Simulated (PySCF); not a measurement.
# H2O: NMR shifts at several levels of theory

Aim: compute the NMR shifts of H2O (`O`) at several levels, and see how far they spread and what each costs.

The runs use PySCF 2.14.0, with density-fitted response routines of our own; the level of theory stands in each step. All values are computed, except where a source is named. Atoms are numbered from 0 throughout.

### 1 The molecule as given

3 atoms, charge 0, multiplicity 1; geometry from: GFN2-xTB.

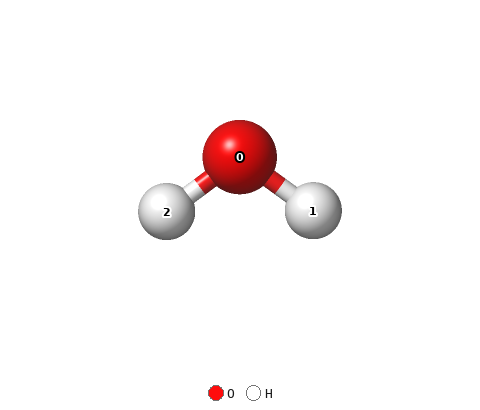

As it starts; oxygen red, hydrogen white, atoms numbered.

### 2 Nuclear shieldings: mPW1PW91/def2-SVPD

What the job is given:

```
{"job": {"kind": "nmr", "xc": "mPW1PW91", "basis": "def2-SVPD", "pop": false}, "charge": 0, "multiplicity": 1}
O      0.004291     0.378521    -0.002555
H     -0.768585    -0.189524    -0.011120
H      0.775774    -0.191535     0.001121
```

Level: GIAO mPW1PW91/def2-SVPD NMR shielding, non-relativistic, gas phase.

Command:

```bash
> OMP_NUM_THREADS=1 python probes_run.py task.json out
```

This one command runs all jobs of the session in turn.

The program printed:

```text
coarse grid: 2328 points
cycle   1  E = -76.2709230814  dE = -1.409e-02  |g| = 6.122e-01  |ddm| = 1.369e+00
cycle   2  E = -76.1679422952  dE =  1.030e-01  |g| = 9.522e-01  |ddm| = 8.495e-01
cycle   3  E = -76.3426869057  dE = -1.747e-01  |g| = 2.956e-02  |ddm| = 5.146e-01
cycle   4  E = -76.3428559329  dE = -1.690e-04  |g| = 4.473e-03  |ddm| = 1.787e-02
cycle   5  E = -76.3428594036  dE = -3.471e-06  |g| = 4.574e-04  |ddm| = 2.466e-03
final grid: 21952 points
cycle   6  E = -76.3579704732  dE = -8.602e-06  |g| = 1.952e-03  |ddm| = 1.413e-02
cycle   7  E = -76.3579697851  dE =  6.881e-07  |g| = 2.764e-03  |ddm| = 2.935e-03
cycle   8  E = -76.3579711820  dE = -1.397e-06  |g| = 7.102e-05  |ddm| = 1.520e-03
cycle   9  E = -76.3579711833  dE = -1.283e-09  |g| = 3.743e-06  |ddm| = 7.520e-05
cycle  10  E = -76.3579711833  dE = -7.603e-12  |g| = 4.628e-07  |ddm| = 5.665e-06
converged SCF energy = -76.3579711833

GIAO shielding tensors (ppm)
atom      isotropic    diamagn.    paramagn.     s11        s22        s33       span
  0 O      337.562     381.188     -43.625    310.897    329.689    372.101     61.204
  1 H       31.136      31.555      -0.419     24.056     25.505     43.846     19.791
  2 H       31.134      31.550      -0.416     24.055     25.504     43.844     19.789
```

Run time: 0.53 s. Hardware: 1 thread of Intel Xeon at 2.30GHz, shared host.

The references, computed at this level on geometries of the same kind, shield at (ppm): ¹H TMS 31.93, ¹⁷O H2O 337.6. Their shielding less the atom's gives the shift. The references are single molecules in the gas phase, so shifts against H2O, NH3, PH3, H3PO4 or CFCl3 are not on the usual liquid scales and can be off by tens of ppm. This molecule is itself the reference for ¹⁷O, where its shift is zero by definition. Atoms listed in one row are averaged.

| atoms | environment | σ (ppm) | δ (ppm) |
| --- | --- | --- | --- |
| H1, H2 | hydrogen on an oxygen | 31.13 | 0.79 |
| O0 | oxygen bonded to 2 H | 337.6 | 0.0 |

### 3 NMR shieldings: WP04/def2-SVPD

What the job is given:

```
{"job": {"kind": "nmr", "xc": "WP04", "basis": "def2-SVPD", "pop": false}, "charge": 0, "multiplicity": 1}
O      0.004291     0.378521    -0.002555
H     -0.768585    -0.189524    -0.011120
H      0.775774    -0.191535     0.001121
```

Level: GIAO WP04/def2-SVPD NMR shielding, non-relativistic, gas phase.

The program printed:

```text
coarse grid: 2328 points
cycle   1  E = -77.7453877009  dE =  5.545e-02  |g| = 8.744e-01  |ddm| = 1.467e+00
cycle   2  E = -77.4137943833  dE =  3.316e-01  |g| = 1.544e+00  |ddm| = 1.330e+00
cycle   3  E = -77.8884781563  dE = -4.747e-01  |g| = 4.758e-02  |ddm| = 8.701e-01
cycle   4  E = -77.8890045812  dE = -5.264e-04  |g| = 6.552e-03  |ddm| = 4.445e-02
cycle   5  E = -77.8890114124  dE = -6.831e-06  |g| = 1.311e-03  |ddm| = 3.373e-03
final grid: 21952 points
cycle   6  E = -77.9094332247  dE = -1.579e-05  |g| = 1.545e-03  |ddm| = 1.423e-02
cycle   7  E = -77.9094328035  dE =  4.212e-07  |g| = 2.147e-03  |ddm| = 2.288e-03
cycle   8  E = -77.9094336391  dE = -8.356e-07  |g| = 2.110e-04  |ddm| = 1.314e-03
cycle   9  E = -77.9094336472  dE = -8.050e-09  |g| = 1.597e-05  |ddm| = 1.246e-04
cycle  10  E = -77.9094336472  dE = -4.950e-11  |g| = 1.966e-06  |ddm| = 1.163e-05
converged SCF energy = -77.9094336472

GIAO shielding tensors (ppm)
atom      isotropic    diamagn.    paramagn.     s11        s22        s33       span
  0 O      327.628     381.557     -53.929    299.142    317.500    366.242     67.099
  1 H       31.138      31.746      -0.608     24.256     25.913     43.245     18.989
  2 H       31.137      31.741      -0.604     24.255     25.913     43.243     18.988
```

It took 0.34 s on 1 thread of Intel Xeon at 2.30GHz, shared host.

In short: δ O0 0.0, H1 1.02 ppm (means over like atoms).

### 4 Shielding tensors: B97-2/def2-SVPD

What the job is given:

```
{"job": {"kind": "nmr", "xc": "B97-2", "basis": "def2-SVPD", "pop": false}, "charge": 0, "multiplicity": 1}
O      0.004291     0.378521    -0.002555
H     -0.768585    -0.189524    -0.011120
H      0.775774    -0.191535     0.001121
```

Method: GIAO B97-2/def2-SVPD NMR shielding, non-relativistic, gas phase.

The program printed:

```text
coarse grid: 2328 points
cycle   1  E = -76.2608798748  dE = -7.296e-03  |g| = 6.246e-01  |ddm| = 1.380e+00
cycle   2  E = -76.1431167877  dE =  1.178e-01  |g| = 9.947e-01  |ddm| = 8.978e-01
cycle   3  E = -76.3360160240  dE = -1.929e-01  |g| = 2.925e-02  |ddm| = 5.508e-01
cycle   4  E = -76.3361895958  dE = -1.736e-04  |g| = 4.909e-03  |ddm| = 1.945e-02
cycle   5  E = -76.3361936436  dE = -4.048e-06  |g| = 6.524e-04  |ddm| = 2.580e-03
final grid: 21952 points
cycle   6  E = -76.3526229187  dE = -9.480e-06  |g| = 3.107e-03  |ddm| = 1.620e-02
cycle   7  E = -76.3526207546  dE =  2.164e-06  |g| = 4.634e-03  |ddm| = 4.533e-03
cycle   8  E = -76.3526247086  dE = -3.954e-06  |g| = 4.702e-05  |ddm| = 2.567e-03
cycle   9  E = -76.3526247093  dE = -6.811e-10  |g| = 7.931e-06  |ddm| = 6.001e-05
converged SCF energy = -76.3526247093

GIAO shielding tensors (ppm)
atom      isotropic    diamagn.    paramagn.     s11        s22        s33       span
  0 O      336.505     381.033     -44.528    309.545    328.826    371.145     61.600
  1 H       31.223      31.643      -0.420     24.171     25.650     43.847     19.677
  2 H       31.221      31.638      -0.417     24.170     25.650     43.845     19.675
```

It took 0.28 s on 1 thread of Intel Xeon at 2.30GHz, shared host.

This run: δ O0 0.0, H1 0.77 ppm (means over like atoms).

### 5 Shielding tensors: BHandHLYP/def2-SVPD

What the job is given:

```
{"job": {"kind": "nmr", "xc": "BHandHLYP", "basis": "def2-SVPD", "pop": false}, "charge": 0, "multiplicity": 1}
O      0.004291     0.378521    -0.002555
H     -0.768585    -0.189524    -0.011120
H      0.775774    -0.191535     0.001121
```

Level: GIAO BHandHLYP/def2-SVPD NMR shielding, non-relativistic, gas phase.

The program printed:

```text
coarse grid: 2328 points
cycle   1  E = -76.2700557299  dE = -6.276e-02  |g| = 5.383e-01  |ddm| = 1.346e+00
cycle   2  E = -76.2545045820  dE =  1.555e-02  |g| = 6.202e-01  |ddm| = 6.684e-01
cycle   3  E = -76.3256891765  dE = -7.118e-02  |g| = 2.517e-02  |ddm| = 3.487e-01
cycle   4  E = -76.3258083451  dE = -1.192e-04  |g| = 2.736e-03  |ddm| = 1.644e-02
cycle   5  E = -76.3258105963  dE = -2.251e-06  |g| = 4.034e-04  |ddm| = 3.049e-03
final grid: 21952 points
cycle   6  E = -76.3360680233  dE = -4.304e-06  |g| = 7.185e-04  |ddm| = 6.094e-03
cycle   7  E = -76.3360681405  dE = -1.171e-07  |g| = 5.781e-04  |ddm| = 8.358e-04
cycle   8  E = -76.3360682002  dE = -5.976e-08  |g| = 1.434e-04  |ddm| = 4.032e-04
cycle   9  E = -76.3360682065  dE = -6.230e-09  |g| = 8.440e-06  |ddm| = 1.248e-04
cycle  10  E = -76.3360682065  dE = -4.853e-11  |g| = 1.648e-06  |ddm| = 1.455e-05
converged SCF energy = -76.3360682065

GIAO shielding tensors (ppm)
atom      isotropic    diamagn.    paramagn.     s11        s22        s33       span
  0 O      337.341     380.042     -42.701    311.584    327.544    372.894     61.310
  1 H       30.915      31.459      -0.544     23.753     25.148     43.844     20.091
  2 H       30.914      31.455      -0.541     23.752     25.147     43.842     20.090
```

Wall time 0.29 s (1 thread of Intel Xeon at 2.30GHz, shared host).

In short: δ O0 0.0, H1 1.17 ppm (means over like atoms).

### 6 NMR shieldings: CAM-B3LYP/def2-SVPD

What the job is given:

```
{"job": {"kind": "nmr", "xc": "CAM-B3LYP", "basis": "def2-SVPD", "pop": false}, "charge": 0, "multiplicity": 1}
O      0.004291     0.378521    -0.002555
H     -0.768585    -0.189524    -0.011120
H      0.775774    -0.191535     0.001121
```

With the program's defaults for keys left out, this is: GIAO CAM-B3LYP/def2-SVPD NMR shielding, non-relativistic, gas phase.

The program printed:

```text
coarse grid: 2328 points
cycle   1  E = -76.2694879293  dE = -5.000e-02  |g| = 5.876e-01  |ddm| = 1.359e+00
cycle   2  E = -76.2307874293  dE =  3.870e-02  |g| = 7.612e-01  |ddm| = 7.515e-01
cycle   3  E = -76.3359446106  dE = -1.052e-01  |g| = 2.693e-02  |ddm| = 4.061e-01
cycle   4  E = -76.3360731638  dE = -1.286e-04  |g| = 3.150e-03  |ddm| = 1.904e-02
cycle   5  E = -76.3360756014  dE = -2.438e-06  |g| = 6.747e-04  |ddm| = 4.552e-03
final grid: 21952 points
cycle   6  E = -76.3523312937  dE = -7.394e-06  |g| = 6.647e-04  |ddm| = 7.414e-03
cycle   7  E = -76.3523314019  dE = -1.082e-07  |g| = 4.619e-04  |ddm| = 7.236e-04
cycle   8  E = -76.3523314357  dE = -3.375e-08  |g| = 1.993e-04  |ddm| = 3.721e-04
cycle   9  E = -76.3523314442  dE = -8.546e-09  |g| = 1.170e-05  |ddm| = 1.220e-04
cycle  10  E = -76.3523314443  dE = -8.404e-11  |g| = 2.287e-06  |ddm| = 1.830e-05
converged SCF energy = -76.3523314443

GIAO shielding tensors (ppm)
atom      isotropic    diamagn.    paramagn.     s11        s22        s33       span
  0 O      339.950     378.741     -38.791    313.632    331.410    374.808     61.176
  1 H       30.967      31.609      -0.642     23.882     25.260     43.758     19.876
  2 H       30.966      31.604      -0.639     23.881     25.260     43.756     19.874
```

It took 0.37 s on 1 thread of Intel Xeon at 2.30GHz, shared host.

Key values: δ O0 0.0, H1 0.97 ppm (means over like atoms).

### 7 NMR shieldings: wB97X-D/def2-SVPD

What the job is given:

```
{"job": {"kind": "nmr", "xc": "wB97X-D", "basis": "def2-SVPD", "pop": false}, "charge": 0, "multiplicity": 1}
O      0.004291     0.378521    -0.002555
H     -0.768585    -0.189524    -0.011120
H      0.775774    -0.191535     0.001121
```

Level: GIAO wB97X-D/def2-SVPD NMR shielding, non-relativistic, gas phase.

The program printed:

```text
coarse grid: 2328 points
cycle   1  E = -76.2762461755  dE = -6.895e-02  |g| = 5.824e-01  |ddm| = 1.360e+00
cycle   2  E = -76.2637317486  dE =  1.251e-02  |g| = 6.629e-01  |ddm| = 6.700e-01
cycle   3  E = -76.3413858289  dE = -7.765e-02  |g| = 2.535e-02  |ddm| = 3.476e-01
cycle   4  E = -76.3415064529  dE = -1.206e-04  |g| = 3.996e-03  |ddm| = 1.721e-02
cycle   5  E = -76.3415119293  dE = -5.476e-06  |g| = 8.067e-04  |ddm| = 6.217e-03
final grid: 21952 points
cycle   6  E = -76.3554622665  dE = -1.808e-05  |g| = 2.150e-03  |ddm| = 1.320e-02
cycle   7  E = -76.3554628069  dE = -5.405e-07  |g| = 2.261e-03  |ddm| = 2.815e-03
cycle   8  E = -76.3554637058  dE = -8.988e-07  |g| = 1.992e-04  |ddm| = 1.291e-03
cycle   9  E = -76.3554637397  dE = -3.396e-08  |g| = 2.827e-05  |ddm| = 4.897e-04
cycle  10  E = -76.3554637403  dE = -5.874e-10  |g| = 5.959e-06  |ddm| = 5.673e-05
converged SCF energy = -76.3554637403

GIAO shielding tensors (ppm)
atom      isotropic    diamagn.    paramagn.     s11        s22        s33       span
  0 O      338.386     380.987     -42.601    311.692    330.007    373.459     61.768
  1 H       31.104      31.555      -0.450     24.020     25.441     43.852     19.832
  2 H       31.103      31.550      -0.447     24.019     25.440     43.850     19.831
```

Wall time 0.34 s (1 thread of Intel Xeon at 2.30GHz, shared host).

This run: δ O0 0.0, H1 0.89 ppm (means over like atoms).

[end of part 1 of 2]
